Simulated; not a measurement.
# Simulated STM of Ag(110)-(1x3)-Tl surface alloy, part 3 of 3

Aim: Tersoff-Hamann images and vacuum spectra of Ag(110)-(1x3)-Tl surface alloy.

Plane-wave DFT, PBE, built-in PAW (the session's first sound run).

So far, work function, upper face (eV): step 2 (relaxation) 3.93; step 3 (images and spectra) 3.98.

## 4. Varying the input

Level of this step: plane-wave DFT, PBE, built-in PAW; Tersoff-Hamann images.

A run with a changed input: it repeats the earlier run that gave the images with kpoints.mp_grid.grid from [6, 20, 1] to [2, 5, 1]; its output block differs too.

input.yaml

```yaml
crystal:
  lattice:
    - [12.27, 0.0, 0.0]
    - [0.0, 2.8920667351, 0.0]
    - [0.0, 0.0, 23.0841334701]
  atoms:
    - { symbol: Ag, position: [1.7e-09, 0.0, 0.3682182834] }
    - { symbol: Ag, position: [0.3333333317, 0.0, 0.3682182834] }
    - { symbol: Ag, position: [0.6666666667, 0.0, 0.3682182834] }
    - { symbol: Ag, position: [0.1666666667, 0.5, 0.4308601568] }
    - { symbol: Ag, position: [0.5000000017, 0.5, 0.4308601568] }
    - { symbol: Ag, position: [0.8333333317, 0.5, 0.4308601568] }
    - { symbol: Ag, position: [0.0006977971, 0.0, 0.4952300303] }
    - { symbol: Ag, position: [0.3326355363, 0.0, 0.4952300303] }
    - { symbol: Ag, position: [0.6666666667, 0.0, 0.4981365056] }
    - { symbol: Ag, position: [0.1666666667, 0.5, 0.5621344402] }
    - { symbol: Ag, position: [0.5008318466, 0.5, 0.5612917179] }
    - { symbol: Ag, position: [0.8325014867, 0.5, 0.5612917179] }
    - { symbol: Ag, position: [-0.000975879, 0.0, 0.6213214213] }
    - { symbol: Ag, position: [0.3343092123, 0.0, 0.6213214213] }
    - { symbol: Tl, position: [0.6666666667, 0.0, 0.6489218727] }
kpoints:
  mp_grid: { grid: [2, 5, 1] }
hamiltonian:
  xc: pbe
scf:
  occupations: { method: fermi_dirac, width: 0.05 }
  convergence: { dr2_threshold: 1.0e-09 }
  n_extra_bands: 30
efield:
  axis: 3
  dipole_correction: true
  ramp_position: 0.97
  ramp_width: 0.06
output:
  band_densities: [{ e_range: [-1.0, 0] }, { e_range: [0, 1.0] }]
  write_potential: true
  write_density: true
  volumetric_format: npy
```

On the command line:

```console
$ dft run input.yaml --threads 4 --pin off --max-ram 12288MiB --backend cpu --events-out ev --progress --plain --runs-dir out
```

Numbers of over 12 decimals in the logs are rounded to 6 here.

What it wrote:

```text
[...]
Crystal: 15 atoms, lattice volume = 819.156 Å³
Basis set: ecut = 420 eV, 16001 PW (Γ)
Bands: 170, of which v1, the nominal top of the filled ones, is band 140 counted from 1 (139 counted from 0)
Symmetry: 4 space group operations
[...]
k-points: 6 of 10
[...]
SCF iter   1: F=—  HF=-117708.153789 eV  |F-HF|=—  |Δ(HF+E_count)|=         —  Δρ=2.22e-3  dr2=5.16e-1  ethr=1.77e-3  p=0.026 e·Å  D=5.76e-3 V/Å  ΔV_dip=-0.13 eV  dr2_dipole=1.01e-1  V_vac-E_F(+/−)=3.96/4.10 eV  ⟨swp⟩=6.8  Hψ=4078  notcnv=0  defer=72
[...]
SCF iter  12: F=-117708.108959 eV  HF=-117708.108959 eV  |F-HF|=8.29e-10  |Δ(HF+E_count)|=   2.27e-9  Δρ=2.59e-7  dr2=6.20e-10  ethr=1.00e-12  p=0.063 e·Å  D=1.39e-2 V/Å  ΔV_dip=-0.32 eV  dr2_dipole=4.00e-11  V_vac-E_F(+/−)=3.90/4.23 eV  ⟨swp⟩=17.0  Hψ=4507  notcnv=0
SCF 1 converged in 12 iterations: F = -117708.108959 eV  dr2 = 6.20e-10
[...]
SCF converged after 12 iterations
Free energy (F): -117708.108959 eV
[...]
Internal energy: -117708.046138 eV  (E = F + TS)
E sigma→0 (E₀):  -117708.077549 eV
Entropy (-TS):   -0.062821 eV (-4.188 meV/atom)
Fermi energy:    2.670185 eV
Dipole field:    D = 0.013949 V/Å  (p = 0.063146 e·Å, saw-weighted, corrected)
Work function:   Φ+ = 3.9037 eV   Φ− = 4.2258 eV
[...]
--- Band table (eV; the first three rows and the last of 6) ---
  k-point 0: bands = [... 136 lower, -0.0092, 0.1309, 1.2817, 1.3622, 1.5692, 1.6717, 2.3534, 2.9238, ... 26 higher]
  k-point 1: bands = [... 136 lower, 0.7276, 1.1535, 2.0988, 2.5137, 2.6688, 2.7482, 3.4111, 3.9161, ... 26 higher]
  k-point 2: bands = [... 136 lower, 2.9206, 2.9559, 3.3204, 4.0698, 4.2734, 4.5896, 4.9977, 5.0068, ... 26 higher]
  k-point 5: bands = [... 136 lower, 2.6761, 2.6821, 3.1038, 4.0921, 4.1339, 4.5356, 4.8792, 5.0015, ... 26 higher]
--- Band densities, each state counted as filled ---
  window                                       electrons  max residual (eV)  cut levels
  e_range: [-1, 0]                              4.400000             1.0e-6           0
  e_range: [0, 1]                               4.600000             1.9e-4           0
```

The job ended after 35 s (4 threads of Arm Neoverse V2, shared host; peak memory 2.9 GiB; 2.3 min of CPU time).

| quantity | this run | earlier run | difference |
| --- | --- | --- | --- |
| work function, upper face (eV) | 3.904 | 3.984 | -0.080 |
| work function, lower face (eV) | 4.226 | 4.193 | 0.032 |
| dipole along the normal (e·Å) | 0.06315 | 0.04103 | 0.022 |
| decay constant at -1 V (Å⁻¹) | 1.119 | 1.108 | 0.011 |
| corrugation at -1 V, setpoint from 2.5 Å (Å) | 1.152 | 1.343 | -0.19 |
| decay constant at +1 V (Å⁻¹) | 0.9642 | 0.9780 | -0.014 |
| corrugation at +1 V, setpoint from 2.5 Å (Å) | 1.191 | 0.9625 | 0.23 |

What moves beyond 0.01 in its unit (for the dipole 0.5 % and 5e-5 e·Å, for corrugations under 0.1 Å a tenth of their size): dipole along the normal (+0.0221 e·Å), corrugation at +1 V, setpoint from 2.5 Å (+0.229 Å), corrugation at -1 V, setpoint from 2.5 Å (-0.192 Å), work function, upper face (-0.0805 eV) and work function, lower face (+0.0323 eV), among others.

The change shows in the results, which are not taken further.

## 5. The same run with other settings

Another changed input: it repeats the earlier run that gave the images with scf.mixing.algorithm to broyden, scf.mixing.beta to 0.05 and basis.ecutwfc to 800 eV; its output block differs too.

input.yaml: that of step 4 with these lines changed.

```diff
@@ -22,3 +22,3 @@
 kpoints:
-  mp_grid: { grid: [2, 5, 1] }
+  mp_grid: { grid: [6, 20, 1] }
 hamiltonian:
@@ -29,2 +29,3 @@
   n_extra_bands: 30
+  mixing: { algorithm: broyden, beta: 0.05 }
 efield:
@@ -39 +40,3 @@
   volumetric_format: npy
+basis:
+  ecutwfc: "800 eV"
```

What it wrote:

```text
[...]
Crystal: 15 atoms, lattice volume = 819.156 Å³
Basis set: ecut = 800 eV, 42139 PW (Γ)
Bands: 170, of which v1, the nominal top of the filled ones, is band 140 counted from 1 (139 counted from 0)
Symmetry: 4 space group operations
[...]
k-points: 44 of 120
[...]
SCF iter   1: F=—  HF=-117708.201381 eV  |F-HF|=—  |Δ(HF+E_count)|=         —  Δρ=1.05e-3  dr2=4.11e-2  ethr=1.77e-3  p=0.026 e·Å  D=5.76e-3 V/Å  ΔV_dip=-0.13 eV  dr2_dipole=1.70e-3  V_vac-E_F(+/−)=3.94/4.07 eV  ⟨swp⟩=13.8  Hψ=35143  notcnv=0  defer=688
[...]
SCF iter  19: F=-117708.210667 eV  HF=-117708.210667 eV  |F-HF|=2.91e-10  |Δ(HF+E_count)|=  3.64e-10  Δρ=1.65e-7  dr2=1.22e-10  ethr=1.00e-12  p=0.041 e·Å  D=9.06e-3 V/Å  ΔV_dip=-0.21 eV  dr2_dipole=1.21e-12  V_vac-E_F(+/−)=3.98/4.19 eV  ⟨swp⟩=1.1  Hψ=14341  notcnv=0
SCF 1 converged in 19 iterations: F = -117708.210667 eV  dr2 = 1.22e-10
[...]
WARN: The input density's exchange-correlation potential varies sharply where the density is thin. Do not read a vacuum level from v_tot or v_xc, or from such a field of the output density. On a cell that repeats whose density bears no net charge and no dipole along the vacuum's axis use v_es (v_loc + v_h of the components); under efield.dipole_correction with no amplitude use v_es + v_field, which holds any external [...]
SCF converged after 19 iterations
Stability not checked: this state was not tested for a lower state beside it, because the mixer in use, unlike msr1, does not test its closes by its own steps (another_mixer; see scf.mixing.algorithm and scf.lower_state_search)
an eigenvalue changed by more than its tolerance at an iteration that met the thresholds in force, so the SCF went on 2 times: the last check was not made
the last check of whether an eigenvalue changes by more than its tolerance under the output density was not made (no_room)
Free energy (F): -117708.210667 eV
[...]
Internal energy: -117708.165707 eV  (E = F + TS)
E sigma→0 (E₀):  -117708.188187 eV
Entropy (-TS):   -0.044960 eV (-2.997 meV/atom)
Fermi energy:    2.679292 eV
Dipole field:    D = 0.009056 V/Å  (p = 0.040998 e·Å, saw-weighted, corrected)
Work function:   Φ+ = 3.9842 eV   Φ− = 4.1932 eV
[...]
--- Band table (eV; the first three rows and the last of 44) ---
  k-point 0: bands = [... 136 lower, -0.1174, 0.1427, 1.1818, 1.2881, 1.5934, 1.6434, 2.3598, 2.8898, ... 26 higher]
  k-point 1: bands = [... 136 lower, -0.1582, 0.2397, 1.2482, 1.3898, 1.6796, 1.7264, 2.4398, 2.9674, ... 26 higher]
  k-point 2: bands = [... 136 lower, 0.0032, 0.4690, 1.4266, 1.6547, 1.9153, 1.9578, 2.6627, 3.1820, ... 26 higher]
  k-point 43: bands = [... 136 lower, 2.8724, 3.3446, 3.4027, 3.7476, 3.9415, 4.1248, 4.4931, 5.0564, ... 26 higher]
--- Band densities, each state counted as filled ---
  window                                       electrons  max residual (eV)  cut levels
  e_range: [-1, 0]                              4.350000             4.9e-7           0
  e_range: [0, 1]                               4.783333             1.1e-4           0
```

It took 15 min on 4 threads; peak memory 11 GiB; 61 min of CPU time.

This step gave:

| Quantity | Value |
| --- | --- |
| energy at zero smearing | -117708.1882 eV |
| dipole along the normal | 0.04100 e·Å |
| decay constant at -1 V | 1.107 Å⁻¹ |
| decay constant at +1 V | 0.9773 Å⁻¹ |
| step between the vacuum levels | -0.2091 eV |

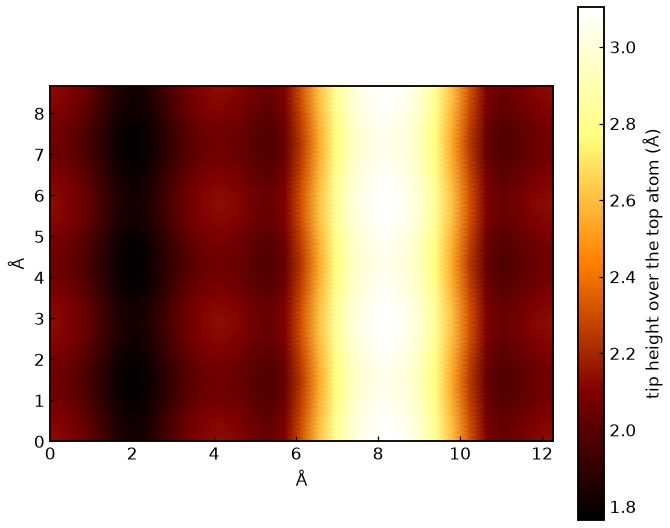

Tip height over the top atom over a1 and a2. Constant current at the density 4.503e-04 e/Å^3, sample bias -1 V. The cell is repeated, with its origin at the lower left corner.

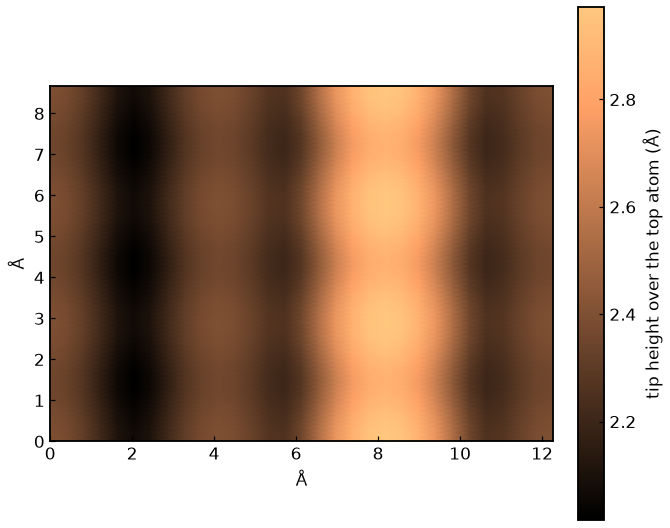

Tip height over the top atom over a1 and a2. Constant current at the density 6.597e-04 e/Å^3, sample bias +1 V. The cell is repeated, with its origin at the lower left corner.

```csv
quantity,this run,earlier run,difference
"work function, upper face (eV)",3.984,3.984,-5.6e-5
"work function, lower face (eV)",4.193,4.193,-2.3e-4
dipole along the normal (e·Å),0.04100,0.04103,-3.2e-5
decay constant at -1 V (Å⁻¹),1.107,1.108,-9.7e-4
"corrugation at -1 V, setpoint from 2.5 Å (Å)",1.343,1.343,2.7e-5
decay constant at +1 V (Å⁻¹),0.9773,0.9780,-7.0e-4
"corrugation at +1 V, setpoint from 2.5 Å (Å)",0.9617,0.9625,-8.2e-4
```

Nothing in the table moves by 0.01 in its unit (for the dipole 0.5 % and 5e-5 e·Å). The run took 19 SCF cycles against 10.

## 6. Outcome

```
work function                                                         : 3.98 eV
filled states, sample bias -0.3 V, setpoint the mean density at 2.5 Å : corrugation 1.5 Å, highest over Tl
filled states, sample bias -0.3 V, setpoint the mean density at 4 Å   : corrugation 1.3 Å, highest over Tl
filled states, sample bias -1 V, setpoint the mean density at 2.5 Å   : corrugation 1.3 Å, highest over Tl
filled states, sample bias -1 V, setpoint the mean density at 4 Å     : corrugation 1.2 Å, highest over Tl
filled states, sample bias -2 V, setpoint the mean density at 2.5 Å   : corrugation 1.2 Å, highest over Tl
filled states, sample bias -2 V, setpoint the mean density at 4 Å     : corrugation 0.96 Å, highest over Tl
empty states, sample bias +0.3 V, setpoint the mean density at 2.5 Å  : corrugation 1.5 Å, highest over Tl
empty states, sample bias +0.3 V, setpoint the mean density at 4 Å    : corrugation 1.3 Å, highest over Tl
empty states, sample bias +1 V, setpoint the mean density at 2.5 Å    : corrugation 0.96 Å, highest over Tl
empty states, sample bias +1 V, setpoint the mean density at 4 Å      : corrugation 0.54 Å, highest over Tl
empty states, sample bias +2 V, setpoint the mean density at 2.5 Å    : corrugation 1.1 Å, highest over Tl
empty states, sample bias +2 V, setpoint the mean density at 4 Å      : corrugation 0.74 Å, highest over Tl
```

The bright spots lie over Tl in the filled states and over Tl in the empty states, with corrugations from 0.54 to 1.5 Å. Between 3 and 5 Å the density falls as exp(−2κz) with κ from 0.91 to 1.13 Å⁻¹, so the current drops by a factor of 6.2 to 9.7 per ångström. The Tersoff-Hamann model takes an s-wave tip and leaves out forces between tip and sample. Images nearer than 3 Å are at the edge of what it can describe. The in-plane cell was held at the value typed in, not relaxed. Spin-orbit coupling is left out, which matters for the bands of elements this heavy.

[Logs are printed without paths, hosts, clocks, repeated set-up lines and the standing remarks that a program may print on its own settings, such as how far it seeks lower states.]

[Hosts, paths, dates, database ids (printed as entryN), source tags and the programs' standing remarks are cut or masked in the printed files.]
